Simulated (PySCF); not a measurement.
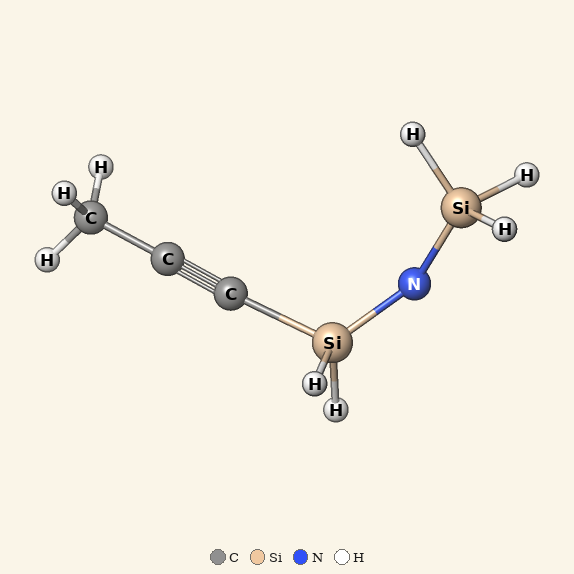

Charge −1, singlet. The computed structure is the end point of a GFN2-xTB optimisation. No frequency run is at hand to confirm it as a minimum. Method: PBE0/def2-SVPD, gas phase (PySCF 2.14.0).

**Estimate the mean static polarisability.**

113.1 bohr³.

**Estimate the HOMO energy (Kohn–Sham orbital).**

−1.57 eV.

The geometry is semi-empirical. Around Si such bond lengths and angles can be off by a tenth of an ångström or more and by several degrees, and values that hang on the shape move with them.

Time and hardware: the TDDFT PBE0/def2-SVPD run behind this (14 atoms in its input) took 22 s (wall time) on one thread (processor not recorded).
